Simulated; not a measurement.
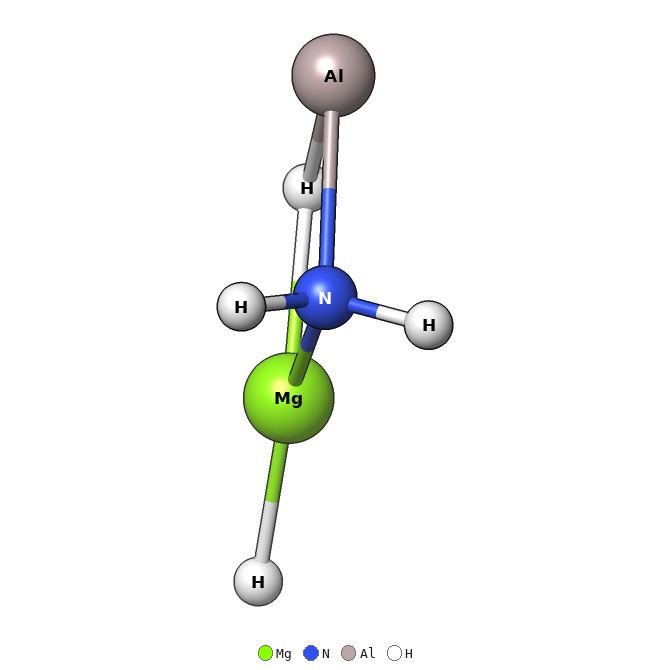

The geometry was computed by an optimisation with PBE0-D4/def2-TZVP. No frequency run is at hand to confirm it as a minimum. Level of theory: RKS B3LYP-D4/def2-TZVPP.

**What is the dispersion correction?**

−21.4 kJ/mol.

Timing: the B3LYP-D4/def2-TZVPP run behind this (7 atoms in its input) needed 3 s of wall time on 2 threads of Arm Neoverse V1. The host was shared with other jobs. The program was a development build.
